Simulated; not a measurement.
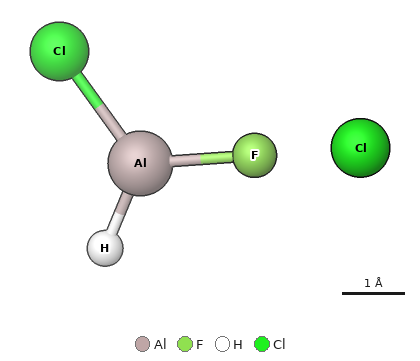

The structure as given in the input (ball-and-stick view, seen at a tilt). Sticks mark near contacts.

**Geometry relaxation, with input and output: AlHCl2F**

AlHCl2F, multiplicity 2, computed with UHF/def2-SVP.

The input holds or restrains some coordinates. It belongs to a series of runs on one base structure; here: pulled along the bonds that form and break, towards end A.

Input
```yaml
crystal:
  periodic: [false, false, false]
  atoms:
    - { symbol: Al, position_ang: [0.0, 0.0, 0.0] }
    - { symbol: F, position_ang: [0.0, 0.0, 1.94] }
    - { symbol: H, position_ang: [1.351, 0.0, -0.78] }
    - { symbol: Cl, position_ang: [-1.9312, 0.0, -1.115] }
    - { symbol: Cl, position_ang: [0.0, 0.0, 3.74] }
magnetization:
  spin_polarized: true
  initial_magnetization: 1
basis:
  gaussian: { orbitals: def2-SVP }
hamiltonian:
  xc: hf
relax:
  f_tol: 0.15
  max_steps: 25
  restrain:
    - { distance: [1, 4], at: 2.7, k: 30.0 }
    - { distance: [0, 1], at: 1.69, k: 30.0 }
output:
  orbitals: {}
```

Hardware: 1 thread of Arm Neoverse V1, 24 GiB of memory available, shared host.

Launched with:
```bash
dft run input.yaml --threads 1 --pin off --max-ram 2048MiB --backend cpu --events-out ev --progress --plain --runs-dir out
```

What the program printed
```
The last accepted step is kept in [file] (removed where the run ends without a failure and the disk answers)
Engine: dft, aarch64-unknown-linux-gnu
Functional definition: HF
  exchange = exact_x
  correlation = 0
710 factors; integrals over basis functions are off by at most 3.8e-4 eV
mean field evaluation 1: about -34297.4601 eV, gradient 1.7e1 eV
mean field evaluation 2: about -34297.5335 eV, gradient 1.7e1 eV
mean field evaluation 4: about -34299.5077 eV, gradient 2.6e0 eV
mean field evaluation 8: about -34299.5933 eV, gradient 1.7e-1 eV
mean field -34299.59377348 eV, -1260.4868220758 hartree, gradient 1.9e-5 eV, S^2 0.757290; 0 other end points of the search recorded, 0 dependent functions left out
the calculation of the forces begins
reference -34299.59377348 eV, -1260.4868220758 hartree; 29, 28 occupied and 44, 45 virtual orbitals, 710 factors
relax step   1: F+E_penalty+E_count = -34299.59377348 eV  Δ(F+E_penalty+E_count) = +0.000e0 eV  max|allowed force component| = 1.191e1 eV/Å  E_restraint = 13.08750000 eV  max|allowed force component, restraints' pulls added| = 4.641e1 eV/Å  Δτ_max = 0.0000 Å  (63 SCF iters, accepted)
  distance F 1 - Cl 4 = 1.8000 Å
  distance Al 0 - F 1 = 1.9400 Å
these checks for a lower state are left out or cut short: starts, cluster_reference, orbital_swaps, neighbouring_geometries, increment
710 factors; integrals over basis functions are off by at most 3.2e-4 eV
mean field evaluation 16: about -34301.3927 eV, gradient 1.0e1 eV
mean field -34302.02793146 eV, -1260.5762757315 hartree, gradient 2.6e-5 eV, S^2 0.756073; 0 other end points of the search recorded, 0 dependent functions left out
the calculation of the forces begins
reference -34302.02793146 eV, -1260.5762757315 hartree; 29, 28 occupied and 44, 45 virtual orbitals, 710 factors
relax step   2: F+E_penalty+E_count = -34302.02793146 eV  Δ(F+E_penalty+E_count) = -2.434e0 eV  max|allowed force component| = 4.601e0 eV/Å  E_restraint = 4.26924927 eV  max|allowed force component, restraints' pulls added| = 2.238e1 eV/Å  Δτ_max = 0.1949 Å  (62 SCF iters, accepted)
  distance F 1 - Cl 4 = 2.1702 Å
  distance Al 0 - F 1 = 1.7529 Å
these checks for a lower state are left out or cut short: starts, cluster_reference, orbital_swaps, neighbouring_geometries, increment
710 factors; integrals over basis functions are off by at most 3.0e-4 eV
mean field evaluation 32: about -34302.6392 eV, gradient 2.5e-5 eV
mean field -34302.63917693 eV, -1260.5987385883 hartree, gradient 1.3e-5 eV, S^2 0.755652; 0 other end points of the search recorded, 0 dependent functions left out
the calculation of the forces begins
reference -34302.63917693 eV, -1260.5987385883 hartree; 29, 28 occupied and 44, 45 virtual orbitals, 710 factors
relax step   3: F+E_penalty+E_count = -34302.63917693 eV  Δ(F+E_penalty+E_count) = -6.112e-1 eV  max|allowed force component| = 1.131e0 eV/Å  E_restraint = 0.48544049 eV  max|allowed force component, restraints' pulls added| = 5.546e0 eV/Å  Δτ_max = 0.1949 Å  (56 SCF iters, accepted)
  distance F 1 - Cl 4 = 2.5313 Å
  distance Al 0 - F 1 = 1.6275 Å
these checks for a lower state are left out or cut short: starts, cluster_reference, orbital_swaps, neighbouring_geometries, increment
710 factors; integrals over basis functions are off by at most 3.2e-4 eV
mean field -34302.71731284 eV, -1260.6016100301 hartree, gradient 9.4e-6 eV, S^2 0.755542; 0 other end points of the search recorded, 0 dependent functions left out
the calculation of the forces begins
reference -34302.71731284 eV, -1260.6016100301 hartree; 29, 28 occupied and 44, 45 virtual orbitals, 710 factors
relax step   4: F+E_penalty+E_count = -34302.71731284 eV  Δ(F+E_penalty+E_count) = -7.814e-2 eV  max|allowed force component| = 7.006e-1 eV/Å  E_restraint = 0.00880891 eV  max|allowed force component, restraints' pulls added| = 2.557e-1 eV/Å  Δτ_max = 0.1539 Å  (61 SCF iters, accepted)
  distance F 1 - Cl 4 = 2.7015 Å
  distance Al 0 - F 1 = 1.6658 Å
these checks for a lower state are left out or cut short: starts, cluster_reference, orbital_swaps, neighbouring_geometries, increment
710 factors; integrals over basis functions are off by at most 3.2e-4 eV
mean field -34302.71633728 eV, -1260.6015741786 hartree, gradient 7.5e-6 eV, S^2 0.755540; 0 other end points of the search recorded, 0 dependent functions left out
the calculation of the forces begins
reference -34302.71633728 eV, -1260.6015741786 hartree; 29, 28 occupied and 44, 45 virtual orbitals, 710 factors
relax step   5: F+E_penalty+E_count = -34302.71633728 eV  Δ(F+E_penalty+E_count) = +9.756e-4 eV  max|allowed force component| = 7.961e-1 eV/Å  E_restraint = 0.00696894 eV  max|allowed force component, restraints' pulls added| = 1.306e-2 eV/Å  Δτ_max = 0.0067 Å  (49 SCF iters, accepted)
  distance F 1 - Cl 4 = 2.7064 Å
  distance Al 0 - F 1 = 1.6694 Å
710 factors; integrals over basis functions are off by at most 3.2e-4 eV
mean field evaluation 64: about -34300.4557 eV, gradient 2.1e1 eV
mean field evaluation 96: about -34302.4821 eV, gradient 4.3e0 eV
mean field evaluation 128: about -34302.4540 eV, gradient 4.8e0 eV
mean field evaluation 160: about -34302.4517 eV, gradient 1.4e0 eV
```

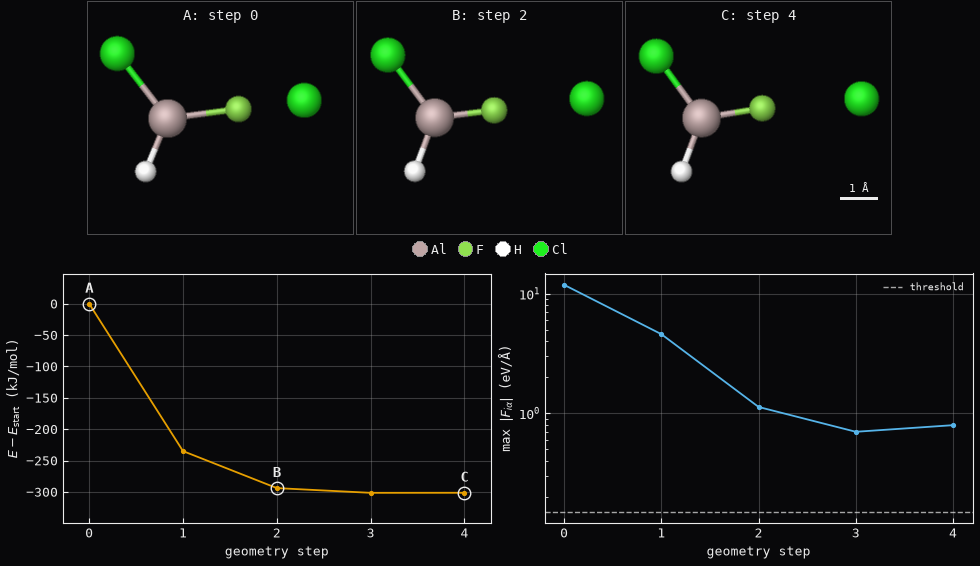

Frames of the restrained relaxation (ball-and-stick view, seen on its broad side) above the curves, on which the letters mark them (the first geometry is step 0 here and step 1 in the log).

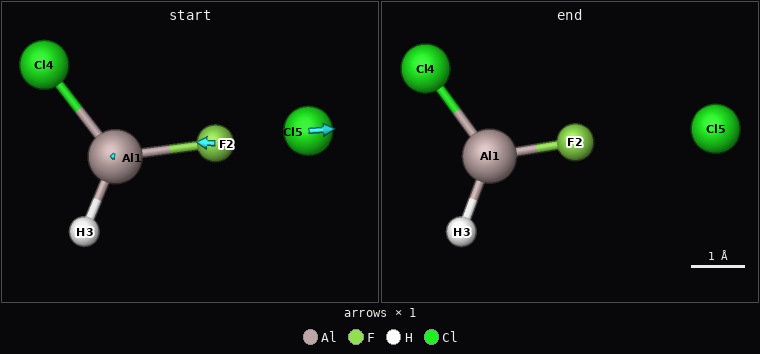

Before (left) and after (right) the restrained relaxation, at one scale (ball-and-stick view, seen on its broad side). The teal arrows give the displacements, at true length. After 4 geometry steps the energy has fallen by 301.3 kJ/mol. Largest force component: 12 eV/Å at the start, 0.8 eV/Å at the end. The atom that moves furthest after the best rigid fit is Cl5 (0.53 Å). Largest moves by element: Cl 0.53 Å, F 0.39 Å, Al 0.11 Å, H 0.06 Å. Among the contacts that change: Al1–F2 1.940 → 1.669 Å, Al1–Cl4 2.230 → 2.085 Å, Al1–H3 1.560 → 1.552 Å. Among the angles that change: H3–Al1–Cl4 120.0° → 123.6°, F2–Al1–Cl4 120.0° → 116.8°. (Atoms are counted from 1 in the order of the input.)

```
mean field -34302.71633728 eV, -1260.6015741786 hartree, gradient 7.5e-6 eV, S^2 0.755540; 3 other end points of the search recorded, 0 dependent functions left out
the calculation of the forces begins
reference -34302.71633728 eV, -1260.6015741786 hartree; 29, 28 occupied and 44, 45 virtual orbitals, 710 factors
Total energy: -34302.71633728 eV, -1260.6015741786 hartree
Atom 0 at    -0.022965     0.000000    -0.107126 Å, force    -0.021762    -0.000000     0.608650 eV/Å
Atom 1 at    -0.072759    -0.000000     1.561550 Å, force     0.016019    -0.000000    -0.796054 eV/Å
Atom 2 at     1.347522     0.000000    -0.834550 Å, force    -0.001911     0.000000     0.005131 eV/Å
Atom 3 at    -1.855935     0.000000    -1.101099 Å, force     0.000868     0.000000    -0.000913 eV/Å
Atom 4 at     0.023938     0.000000     4.266224 Å, force     0.006785     0.000000     0.183186 eV/Å
Dipole moment:     0.239006     0.000000    -0.294370 e Å
```

Trajectory as extended XYZ (Å, eV, eV/Å), 5 frames, from step=1 to step=5
```
5
Properties=species:S:1:pos:R:3:forces:R:3 step=1 energy=-34299.59377
Al    0.0000    0.0000    0.0000   -1.6442   0.0000   2.1851
F     0.0000    0.0000    1.9400   -0.1026   0.0000 -11.9078
H     1.3510    0.0000   -0.7800   -0.1260   0.0000   0.3050
Cl   -1.9312    0.0000   -1.1150    1.8673   0.0000   1.3329
Cl    0.0000    0.0000    3.7400    0.0055   0.0000   8.0847
5
Properties=species:S:1:pos:R:3:forces:R:3 step=2 energy=-34302.02793
Al   -0.0179    0.0000   -0.0077   -0.9092   0.0000   1.3017
F    -0.0032    0.0000    1.7451   -0.1752   0.0000  -4.6011
H     1.3464    0.0000   -0.7730   -0.1984   0.0000   0.1880
Cl   -1.9057    0.0000   -1.0947    1.2786   0.0000   0.9307
Cl    0.0003    0.0000    3.9153    0.0042   0.0000   2.1807
5
Properties=species:S:1:pos:R:3:forces:R:3 step=3 energy=-34302.63918
Al   -0.0283    0.0000   -0.0485   -0.3502   0.0000  -1.1308
F    -0.0137    0.0000    1.5790   -0.1605   0.0000   0.3111
H     1.3442    0.0000   -0.7763   -0.0547   0.0000  -0.0578
Cl   -1.8843    0.0000   -1.0794    0.5626   0.0000   0.3930
Cl    0.0020    0.0000    4.1102    0.0029   0.0000   0.4846
5
Properties=species:S:1:pos:R:3:forces:R:3 step=4 energy=-34302.71731
Al   -0.0235    0.0000   -0.1023    0.0011   0.0000   0.4697
F    -0.0662    0.0000    1.5629    0.0003   0.0000  -0.7006
H     1.3441    0.0000   -0.8375   -0.0118   0.0000   0.0217
Cl   -1.8547    0.0000   -1.1011    0.0042   0.0000   0.0193
Cl    0.0202    0.0000    4.2630    0.0063   0.0000   0.1899
5
Properties=species:S:1:pos:R:3:forces:R:3 step=5 energy=-34302.71634
Al   -0.0230    0.0000   -0.1071   -0.0218   0.0000   0.6087
F    -0.0728    0.0000    1.5615    0.0160   0.0000  -0.7961
H     1.3475    0.0000   -0.8346   -0.0019   0.0000   0.0051
Cl   -1.8559    0.0000   -1.1011    0.0009   0.0000  -0.0009
Cl    0.0239    0.0000    4.2662    0.0068   0.0000   0.1832
```

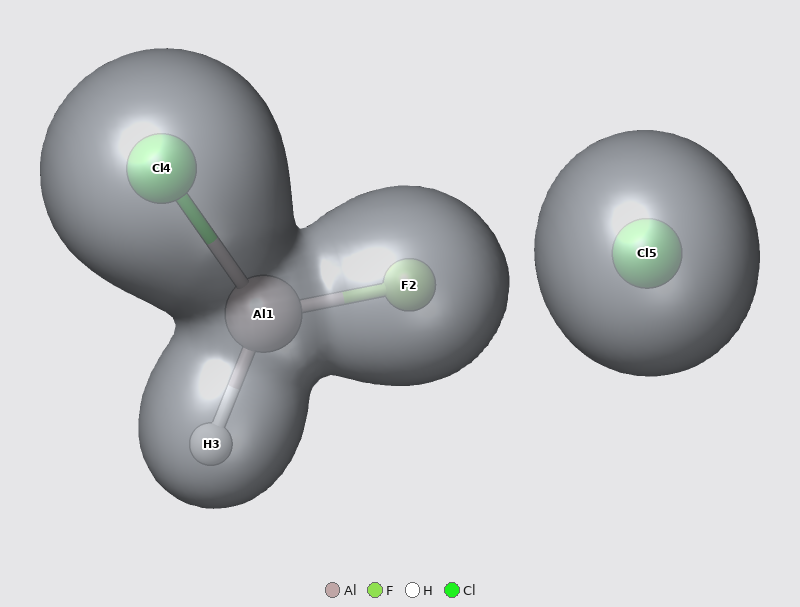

Isosurface of the total electron density at 0.15 e/Å³ (grey), seen at a tilt. At this value the surface falls into two separate pieces. It is pinched off along the Cl···F (2.71 Å) contacts. On the grid the lowest density along these lines, outside the cores, is 0.11 e/Å³ (Cl···F, 2.71 Å), 0.65 e/Å³ (Al–F, 1.67 Å), 0.52 e/Å³ (Al–Cl, 2.09 Å) and 0.57 e/Å³ (Al–H, 1.55 Å).

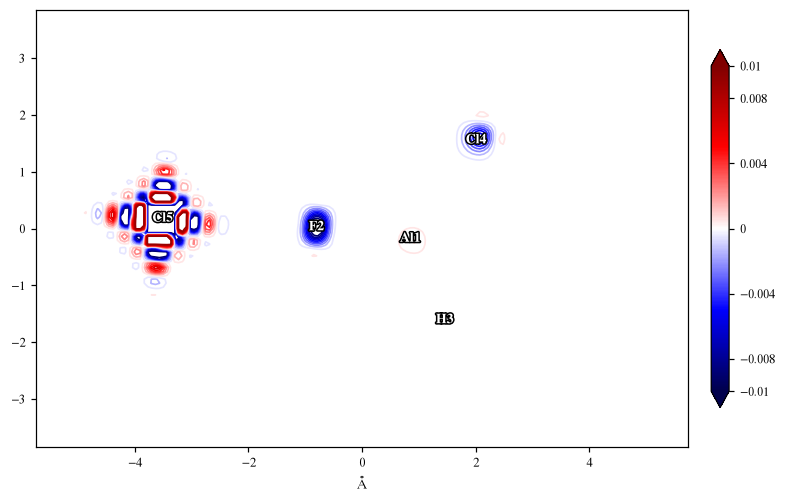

The HOMO (α) on the molecular plane (values in Å⁻³ᐟ²; the overall sign is arbitrary). Its energy is −12.79 eV.

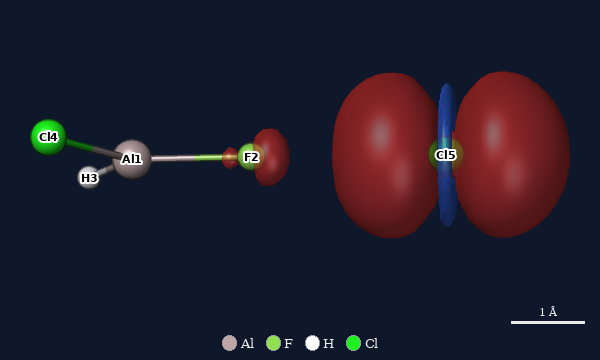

Isosurfaces of the spin density at +0.015 (red) and −0.015 e/Å³ (blue), seen from the side. The unpaired spin (1 electron) lies mostly on Cl5 (about 1.0), in electrons by Hirshfeld's partition.

Key numbers

| quantity | value |
| --- | --- |
| outcome | converged under the restraints of the input |
| total energy | −34302.7163 eV |
| mean-field energy | −34302.7163 eV |
| ⟨S²⟩ | 0.756 |
| largest force (length of the vector) at the end, held atoms and coordinates included | 0.796 eV/Å |
| wall time | 12 s |
| peak memory | 0.17 GiB |
